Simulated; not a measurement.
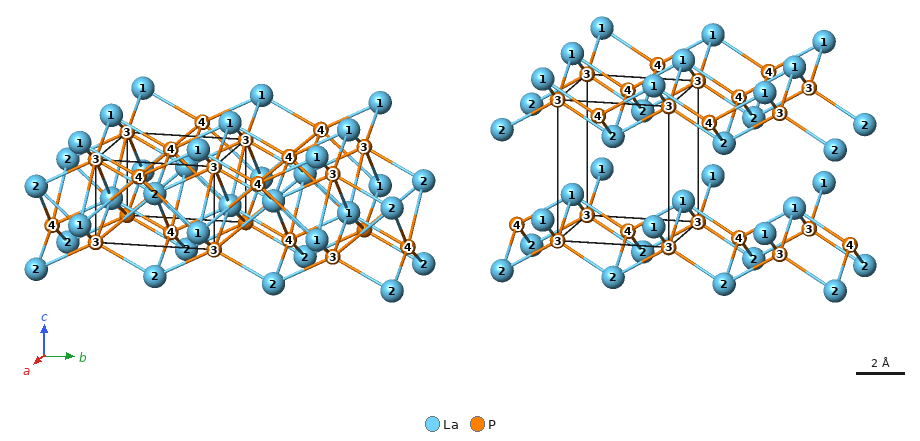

Two geometries of solid LaP (built on the PbO type), drawn at one scale. One is the start of a relaxation, the other its converged end. The picture is a ball-and-stick view of the cell of the calculation, repeated 1 × 2 × 1 with one cell outlined, seen slightly off an axis.

Level of theory: DFT PBEsol, scalar-relativistic, plane waves, PAW. Settings: plane-wave cutoff 420 eV; k-point mesh 6 × 6 × 6; occupations gaussian; smearing width 0.05 eV; no spin polarisation; cell and atoms relaxed; force threshold 0.01 eV/Å; at most 60 steps.

Q: Which geometry has the lower energy?

A: The left one is the relaxed one. The largest moves relative to the cell, 0.47 Å, are those of La1 and La2. La1 goes along +c. P stays in place. The volume changes by −32.9 %, with a = b 4.830 → 5.159 Å (+6.8 %), c 6.086 → 3.580 Å (−41.2 %). Among the contacts that change: La1–La1 6.086 → 3.580 Å, La1–P3 5.236 → 3.431 Å, La1–P3 (another image) 2.812 → 2.896 Å. New bonds form: La1–P3 (5.24 → 3.43 Å), La1–P4 (5.24 → 3.43 Å), La2–P3 (5.24 → 3.43 Å), La2–P4 (5.24 → 3.43 Å). Among the angles between lasting bonds that change: P3–La1–P3 118.3° → 125.9°, La1–P3–La1 118.3° → 125.9°, La1–P3–La2 105.2° → 101.9°. The space group stays P4/nmm (No. 129). Over 14 accepted moves (17 points after the start) the energy falls by 685 meV per atom. Largest force component: 1 eV/Å at the start, under 0.0001 eV/Å at the end. Pressure: −1.02 GPa at the start and 0.00 GPa at the end. The line search rejected the trial step at point 11 of the run. At 2 points the geometry stayed and the basis and grid were re-selected for the new cell (energy shift of 0.2 meV per atom at most each time).

Time and hardware: the PBEsol cell relaxation behind this (4 atoms in its input) took 52 s on 4 threads (processor not recorded). Launch command: `dft run input.yaml --threads 4 --pin off --max-ram 4096MiB --backend cpu --events-out ev --progress --plain --runs-dir out`. The program was a development build.
